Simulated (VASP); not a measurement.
# How a change of volume changes GaSb (F-43m), part 2 of 2

Strain engineering needs slopes: what does a change of volume do to the lattice and the band edges of GaSb?

VASP 6.6.1, plane waves and PAW; the level of theory is named at each step.

So far. Step 5 (Band edges, r2SCAN): The run ends at a pressure of 1.43 GPa.

**6. Band edges, HSE06**

Short lines in KPOINTS_OPT sample the zone centre along and across the axis, for masses, and the other valleys.

Level: HSE06; plane waves and PAW (Ga_d, Sb).

Input file INCAR:

```
SYSTEM = GaSb
PREC = Accurate
ENCUT = 450
EDIFF = 1E-06
NELM = 100
ISMEAR = 0
SIGMA = 0.02
LREAL = .FALSE.
ALGO = Normal
LHFCALC = .TRUE.
AEXX = 0.25
GGA = PE
HFSCREEN = 0.2
LASPH = .TRUE.
NBANDS = 14
PRECFOCK = Fast
LWAVE = .FALSE.
LCHARG = .FALSE.
KPAR = 4
```

Input file POSCAR:

```
GaSb
1.0
    0.0000000000      3.0408942775      3.0408942775
    3.0408942775      0.0000000000      3.0408942775
    3.0408942775      3.0408942775      0.0000000000
Ga Sb
1 1
Direct
    0.0000000000      0.0000000000      0.0000000000
    0.2500000000      0.2500000000      0.2500000000
```

Input file KPOINTS:

```
Automatic mesh
0
Gamma
4 4 4
0 0 0
```

Input file KPOINTS_OPT:

```
Line mode
6
Line-mode
Reciprocal
  0.00000000   0.00000000   0.00000000
  0.02419867   0.02419867   0.00000000

  0.00000000   0.00000000   0.00000000
 -0.00000000  -0.02419867  -0.02419867

  0.31000000   0.31000000   0.00000000
  0.50000000   0.50000000   0.00000000

  0.00000000   0.31000000   0.31000000
  0.00000000   0.50000000   0.50000000

  0.45000000   0.45000000   0.45000000
  0.50000000   0.50000000   0.50000000

  0.45000000   0.00000000   0.00000000
  0.50000000   0.00000000   0.00000000

  0.42500000   0.42500000   0.00000000
  0.42500000   0.44919867   0.02419867

  0.50000000   0.50000000   0.50000000
  0.48288896   0.51711104   0.50000000
```

Potentials, in the order of the species: Ga_d and Sb (PBE family, release 64).

On the command line:

```bash
$ mpirun -np 4 vasp_std
```

Output:

```text
[banner, memory and clock lines left out]
running    4 mpi-ranks, on    1 nodes
[...]
LDA part: xc-table for (Slater+PW92), standard interpolation
 found WAVECAR, reading the header
 POSCAR, INCAR and KPOINTS ok, starting setup
[...]
reading WAVECAR
 the WAVECAR file was read successfully
 initial charge from wavefunction
 entering main loop
       N       E                     dE             d eps       ncg     rms          rms(c)
DAV:   1    -0.880613207252E+01   -0.88061E+01   -0.25297E+00   304   0.191E+01    0.187E+01
DAV:   2    -0.880826913410E+01   -0.21371E-02   -0.84047E-02   322   0.397E+00    0.125E+01
DAV:   3    -0.880540798884E+01    0.28611E-02   -0.80497E-03   298   0.149E+00    0.762E+00
DAV:   4    -0.880468342536E+01    0.72456E-03   -0.89134E-04   272   0.375E-01    0.457E+00
[...]
DAV:  10    -0.880441434757E+01   -0.15371E-05   -0.53258E-07   178   0.545E-03    0.202E-01
DAV:  11    -0.880441577853E+01   -0.14310E-05   -0.25937E-07   142   0.392E-03    0.119E-01
DAV:  12    -0.880441652273E+01   -0.74420E-06   -0.13975E-07   136   0.294E-03
   1 F= -.88044165E+01 E0= -.88044165E+01  d E =-.130313E-13
 Start KPOINTS_OPT (optional k-point list driver)
k-point batch [1-8\48]
       N       E                     dE             ncg
DAV:   1    -0.724366426857E+02   -0.33935E+03      224
DAV:   2    -0.873030526664E+03   -0.80059E+03      236
DAV:   3    -0.944806881106E+03   -0.71776E+02      266
DAV:   4    -0.948442012559E+03   -0.36351E+01      238
DAV:   5    -0.948501765390E+03   -0.59753E-01      280
DAV:   6    -0.948503795347E+03   -0.20300E-02      274
DAV:   7    -0.948503849989E+03   -0.54642E-04      270
DAV:   8    -0.948503851068E+03   -0.10792E-05      194
DAV:   9    -0.948503851160E+03   -0.92372E-07      118
[...]
k-point batch [41-48\48]
       N       E                     dE             ncg
DAV:   1    -0.216475621719E+03   -0.40972E+04      232
DAV:   2    -0.101206509817E+04   -0.79559E+03      236
DAV:   3    -0.107849072422E+04   -0.66426E+02      272
DAV:   4    -0.108012927849E+04   -0.16386E+01      308
DAV:   5    -0.108016447940E+04   -0.35201E-01      340
DAV:   6    -0.108016566995E+04   -0.11906E-02      340
DAV:   7    -0.108016568471E+04   -0.14758E-04      334
DAV:   8    -0.108016568493E+04   -0.21368E-06      232
```

It took 2.1 min on 4 MPI ranks of Intel Xeon 6975P-C (Granite Rapids), shared host; peak memory 1.1 GiB; 8.3 min of CPU time.

From OUTCAR (step 6):

```text
 POSITION                                       TOTAL-FORCE (eV/Angst)
 -----------------------------------------------------------------------------------
      0.00000      0.00000      0.00000        -0.000000     -0.000000      0.000000
      1.52045      1.52045      1.52045         0.000000      0.000000     -0.000000
 -----------------------------------------------------------------------------------
    total drift:                                0.000031      0.000004      0.000015

  FREE ENERGIE OF THE ION-ELECTRON SYSTEM (eV)
  ---------------------------------------------------
  free  energy   TOTEN  =        -8.8044165227 eV

  energy  without entropy=       -8.8044165227  energy(sigma->0) =       -8.80441652

[... 1 part as in an earlier step ...]

[... 2 further parts left out ...]
[key lines of the parts left out:]
E-fermi :   4.7491
```

Numbers from this step:

* energy(sigma→0) of the program: -8.8044 eV

**7. The whole series**

Hybrid runs start from orbitals of a short PBEsol run, not shown.

The other members went through these steps as far as the tables show, with the same cutoff and, step by step, the same mesh; 41 runs are not shown. The session took 2.1 core hours (wall time by ranks) on a shared machine.

| volume over the relaxed volume | volume (Å³/atom) | pressure (GPa) | energy above the unstrained row (meV/atom) |
| --- | --- | --- | --- |
| 0.940 | 26.835 | 3.686 | 19.156 |
| 0.955 | 27.263 | 2.632 | 10.520 |
| 0.970 | 27.691 | 1.666 | 4.604 |
| 0.985 | 28.119 | 0.779 | 1.172 |
| 1 | 28.547 | -0.002 | 0.000 |
| 1.015 | 28.976 | -0.730 | 0.787 |
| 1.030 | 29.404 | -1.419 | 3.510 |
| 1.045 | 29.832 | -2.050 | 7.970 |
| 1.060 | 30.260 | -2.627 | 14.071 |

A cubic of the pressure in ln(V/V₀) through all rows has the slope −B at V₀: B = 51 GPa, and its curvature gives B′ = 4.8.

Band edges at TB-mBJ with spin-orbit coupling, counted from the valence-band top at Γ, spin-orbit pairs averaged:

| volume over the relaxed volume | gap (eV) | conduction band at Γ (eV) | Δ or X valley along z (eV) | L valley along [111] (eV) | second valence level below the top (eV) | third valence level below the top (eV) |
| --- | --- | --- | --- | --- | --- | --- |
| 0.940 | 0.921 | 1.127 | 1.037 | 0.922 | 0.000 | 0.694 |
| 0.955 | 0.890 | 1.008 | 1.068 | 0.891 | 0.000 | 0.689 |
| 0.970 | 0.859 | 0.892 | 1.097 | 0.860 | 0.000 | 0.684 |
| 0.985 | 0.779 | 0.779 | 1.123 | 0.830 | 0.000 | 0.679 |
| 1 | 0.668 | 0.668 | 1.146 | 0.800 | 0.000 | 0.675 |
| 1.015 | 0.560 | 0.560 | 1.168 | 0.771 | 0.000 | 0.670 |
| 1.030 | 0.454 | 0.454 | 1.188 | 0.742 | 0.000 | 0.666 |
| 1.045 | 0.351 | 0.351 | 1.206 | 0.714 | 0.000 | 0.662 |
| 1.060 | 0.250 | 0.250 | 1.223 | 0.686 | 0.000 | 0.658 |

Conduction masses, in electron masses (the axis is [001]):

| volume over the relaxed volume | L [111] mass, longitudinal | L [111] mass, transverse along [1-10] |
| --- | --- | --- |
| 0.940 | 1.733 | 0.107 |
| 0.955 | 1.746 | 0.106 |
| 0.970 | 1.754 | 0.106 |
| 0.985 | 1.785 | 0.105 |
| 1 | 1.742 | 0.105 |
| 1.015 | 1.751 | 0.104 |
| 1.030 | 1.751 | 0.104 |
| 1.045 | 1.715 | 0.103 |
| 1.060 | 1.765 | 0.103 |

Band edges at r2SCAN, counted from the valence-band top at Γ:

| volume over the relaxed volume | gap (eV) | conduction band at Γ (eV) | Δ or X valley along z (eV) | L valley along [111] (eV) | second valence level below the top (eV) | third valence level below the top (eV) |
| --- | --- | --- | --- | --- | --- | --- |
| 0.940 | 0.838 | 0.952 | 0.980 | 0.838 | 0.000 | 0.000 |
| 0.955 | 0.799 | 0.827 | 1.005 | 0.799 | 0.000 | 0.000 |
| 0.970 | 0.705 | 0.705 | 1.028 | 0.761 | 0.000 | 0.000 |
| 0.985 | 0.586 | 0.586 | 1.050 | 0.725 | 0.000 | 0.000 |
| 1 | 0.470 | 0.470 | 1.071 | 0.689 | 0.000 | 0.000 |
| 1.015 | 0.357 | 0.357 | 1.089 | 0.655 | 0.000 | 0.000 |
| 1.030 | 0.247 | 0.247 | 1.107 | 0.621 | 0.000 | 0.000 |
| 1.045 | 0.139 | 0.139 | 1.123 | 0.589 | 0.000 | 0.000 |

Conduction masses, in electron masses (the axis is [001]):

| volume over the relaxed volume | L [111] mass, longitudinal | L [111] mass, transverse along [1-10] |
| --- | --- | --- |
| 0.940 | 1.732 | 0.091 |
| 0.955 | 1.721 | 0.090 |
| 0.970 | 1.703 | 0.089 |
| 0.985 | 1.713 | 0.088 |
| 1 | 1.663 | 0.087 |
| 1.015 | 1.662 | 0.086 |
| 1.030 | 1.656 | 0.085 |
| 1.045 | 1.701 | 0.085 |

Band edges at HSE06, counted from the valence-band top at Γ, with one row partly withheld:

| volume over the relaxed volume | gap (eV) | conduction band at Γ (eV) | Δ or X valley along z (eV) | L valley along [111] (eV) | second valence level below the top (eV) | third valence level below the top (eV) |
| --- | --- | --- | --- | --- | --- | --- |
| 0.940 | 1.294 | 1.463 | 1.394 | 1.294 | 0.000 | 0.000 |
| 0.955 | 1.250 | 1.327 | 1.419 | 1.250 | 0.000 | 0.000 |
| 0.970 | 1.196 | 1.196 | 1.441 | 1.208 | 0.000 | 0.000 |
| 0.985 | 1.066 | 1.066 | 1.462 | 1.166 | 0.000 | 0.000 |
| 1 | 0.940 | 0.940 | 1.481 | 1.126 | 0.000 | 0.000 |
| 1.015 | ? | ? | 1.499 | 1.087 | 0.000 | 0.000 |
| 1.030 | 0.697 | 0.697 | 1.515 | 1.048 | 0.000 | 0.000 |
| 1.045 | 0.580 | 0.580 | 1.530 | 1.011 | 0.000 | 0.000 |
| 1.060 | 0.465 | 0.465 | 1.543 | 0.974 | 0.000 | 0.000 |

Conduction masses, in electron masses (the axis is [001]):

| volume over the relaxed volume | L [111] mass, longitudinal | L [111] mass, transverse along [1-10] |
| --- | --- | --- |
| 0.940 | 1.624 | 0.097 |
| 0.955 | 1.596 | 0.096 |
| 0.970 | 1.601 | 0.095 |
| 0.985 | 1.591 | 0.094 |
| 1 | 1.602 | 0.093 |
| 1.015 | 1.592 | 0.093 |
| 1.030 | 1.590 | 0.092 |
| 1.045 | 1.581 | 0.091 |
| 1.060 | 1.571 | 0.090 |

**8. Working out the slope**

The quantity to fit is the conduction level at Γ above the mean of the three top valence levels at HSE06: 1.463, 1.327, 1.196, 1.066, 0.940, 0.697, 0.580, 0.465 eV in the rows shown.

Fitting a parabola to the 8 known rows (u: logarithm of the volume ratio) gives E = 2.401 u² − 8.295 u + 0.9402 in eV; the residuals are 1.9e-4 eV r.m.s.

At u = 0.01489 this predicts 0.8173 eV.

**9. Checking the prediction**

The calculation gives 0.8173 eV, so the prediction is right to the last digit shown.

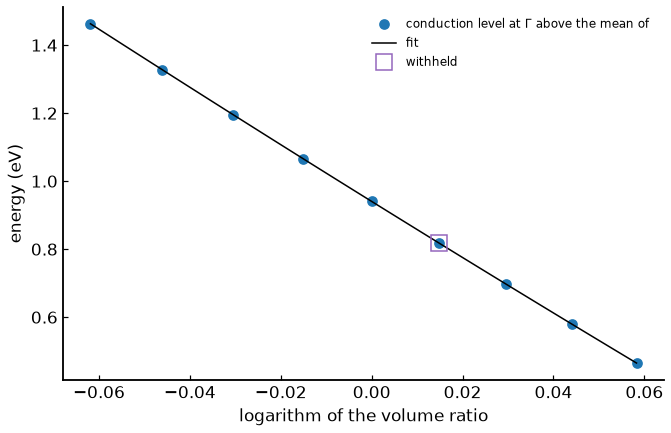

The rows, the fit and the withheld row.

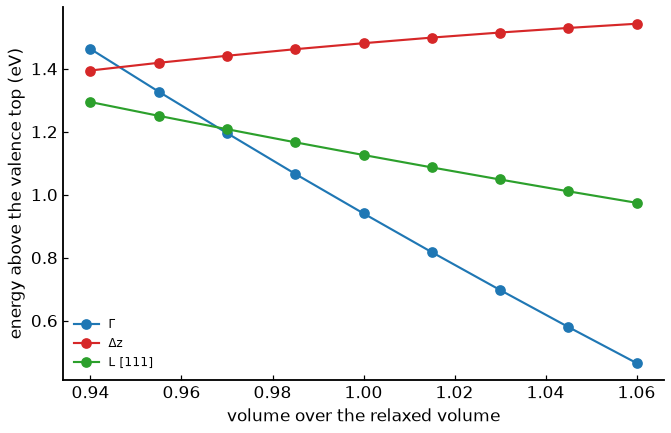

Conduction valleys at HSE06.

**10. Results**

```json
{
  "bulk modulus": "51 GPa",
  "gap of the unstrained cell, TB-mBJ with spin-orbit coupling": "0.67 eV",
  "gap of the unstrained cell, r2SCAN": "0.47 eV",
  "gap of the unstrained cell, HSE06": "0.94 eV",
  "dE/d ln V of the conduction level at Γ above the mean of the three top valence levels, HSE06": "-8.29 eV",
  "error of the predicted row": "0.0 meV"
}
```

In words: At TB-mBJ with spin-orbit coupling the lowest conduction valley is in turn L, Γ from the first row to the last, and the gap runs between 0.25 and 0.92 eV. At r2SCAN the lowest conduction valley is in turn L, Γ from the first row to the last, and the gap runs between 0.14 and 0.84 eV. At HSE06 the lowest conduction valley is in turn L, Γ from the first row to the last, and the gap runs between 0.47 and 1.29 eV. At r2SCAN the gap falls under 0.05 eV in some or all rows, where bands may have changed order, so 1 row at and beyond those points is left out of its table. The gap at PBEsol is under 0.05 eV in some or all rows and is left out; the elastic columns come from such cells and can be uneven. Hole masses are left out throughout, since the top bands are degenerate or cross in many series; of conduction masses, those of the Γ, L and (for Si and Ge under (001) strain) Δ valleys are kept where they change by under an eighth between rows. TB-mBJ is a potential fitted for gaps; it has no energy functional, so its total energies and forces mean nothing, and its bands tend to come out too narrow. r2SCAN opens gaps somewhat over GGA but leaves them below measured values as a rule. HSE06 ran on a coarser mesh than the semilocal levels. Spin-orbit coupling is left out at r2SCAN and HSE06, so the valence splittings there lack it. Δ or X levels are the lowest on their line, refined by a parabola unless they lie at X; the gap is read from all points sampled and can differ from the lowest valley by some meV, or by tens of meV where strain moves the valence top off Γ. Temperature, zero-point motion and excitons are left out.

[Lines on the potential files, build, host, timing and source positions are cut from VASP's logs without a mark.]

[Logs are printed without paths, hosts, clocks, repeated set-up lines and the standing remarks that a program may print on its own settings, such as how far it seeks lower states.]

[Hosts, paths, dates, database ids (printed as entryN), source tags and the programs' standing remarks are cut or masked in the printed files.]

[In band tables of VASP the shares of atoms and orbitals are scaled to a sum of 1 inside the atoms' spheres.]
